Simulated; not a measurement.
# Single-point calculation of Mg$_{4}$ClO$_{4}$ (part 1 of 3)

Mg$_{4}$ClO$_{4}$ (slab, 9 atoms in the cell), computed with DFT PBE+D3(BJ), scalar-relativistic, plane waves, PAW, PAW set soft_1.

The run did not end well. Figures and captions count atoms from 1; the log counts them from 0 in places.

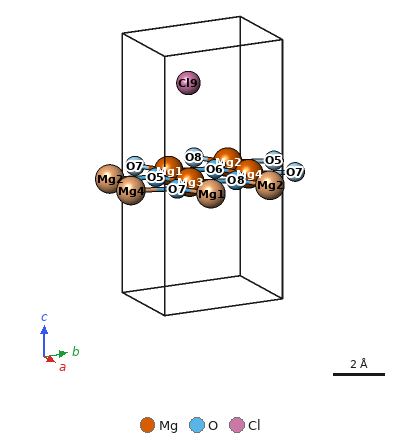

Figure 1. The structure (ball-and-stick view of the cell of the calculation, with the vacuum cut short, seen slightly off an axis; neighbours outside the cell are drawn fainter; atoms are numbered from 1 in the order of the input). An atom can appear more than once, as a periodic image.

Input file
```yaml
crystal:
  lattice:
    - [6.5890342365, 1.0e-10, 0.0]
    - [-3.2945171183, 5.7062710352, 0.0]
    - [0.0, 0.0, 17.4]
  atoms:
    - { symbol: Mg, position: [0.1666666667, 0.3333333333, 0.2298850575] }
    - { symbol: Mg, position: [0.1666666667, 0.8333333333, 0.2298850575] }
    - { symbol: Mg, position: [0.6666666667, 0.3333333333, 0.2298850575] }
    - { symbol: Mg, position: [0.6666666667, 0.8333333333, 0.2298850575] }
    - { symbol: O, position: [0.3333333333, 0.1666666667, 0.2298850575] }
    - { symbol: O, position: [0.3333333333, 0.6666666667, 0.2298850575] }
    - { symbol: O, position: [0.8333333333, 0.1666666667, 0.2298850575] }
    - { symbol: O, position: [0.8333333333, 0.6666666667, 0.2298850575] }
    - { symbol: Cl, position: [0.1666666667, 0.5, 0.4252873563], spin: 1.0 }
basis:
  ecutwfc: 420
kpoints:
  mp_grid: { grid: [6, 6, 1] }
hamiltonian:
  xc: pbe
  pseudopotentials: { kind: paw, paw: { folder: soft_1 } }
  dispersion: d3bj
scf:
  occupations: { method: gaussian, width: 0.05 }
output:
  forces: true
  eigenvalues: true
  populations: true
magnetization:
  spin_polarized: true
efield:
  axis: 3
  dipole_correction: true
  ramp_width: 0.04
```

Run on 1 thread of Arm Neoverse N1, 98 GiB of memory available, shared host.

Command:
```bash
dft run input.yaml --threads 1 --pin off --max-ram 3072MiB --backend cpu --events-out ev --progress --plain --runs-dir out
```

Log
```
Engine: dft, aarch64-unknown-linux-gnu
Pseudopotentials: kind: paw
Pseudopotential: Mg, paw, valence charge 10, recommended cutoff 420 eV (normal), [file]
Pseudopotential: O, paw, valence charge 6, recommended cutoff 420 eV (normal), [file]
Pseudopotential: Cl, paw, valence charge 7, recommended cutoff 420 eV (normal), [file]
Functional definition: PBE
  parameter kappa = 0.804
  parameter beta = 0.06672455060314922
  exchange = pbe_x(kappa = kappa, mu = beta*pi^2/3)
  correlation = pbe_c(beta = beta)
Crystal: 9 atoms, lattice volume = 654.219 Å³
Basis set: ecut = 420 eV, 12611 PW (Γ), exchange–correlation on 90×90×240 points (8 copies of the dense FFT grid, shifted against one another)
Bands: 45, of which v1, the nominal top of the filled ones, is band 36 counted from 1 (35 counted from 0)
Symmetry: 1 space group operations
k-points: 20 of 36 (time reversal used)
Non-local potential: Mg, projectors of the file, l = 0: 3, l = 1: 2, l = 2: 1
Non-local potential: O, projectors of the file, l = 0: 2, l = 1: 2, l = 2: 1
Non-local potential: Cl, projectors of the file, l = 0: 2, l = 1: 2, l = 2: 1
PAW form: soft (Blöchl's): semilocal exchange-correlation on the pseudo side does not see the compensation charge
PAW one-centre angular grid: Mg, 110 points (default); XC on 64 Gauss nodes
PAW one-centre angular grid: O, 110 points (default); XC on 64 Gauss nodes
PAW one-centre angular grid: Cl, 110 points (default); XC on 64 Gauss nodes
Initial density: superposition of atomic densities (neutral atoms: chi_scale 0, normalization atom)
Starting moments: Σ|m| = 1 μB on 1 of 9 sites
Initial wavefunctions: pseudopotential atomic-orbital guess
Functional: x = pbe(κ = 0.804, μ = 0.2195149727645171), c = pbe(β = 0.06672455060314922)
```
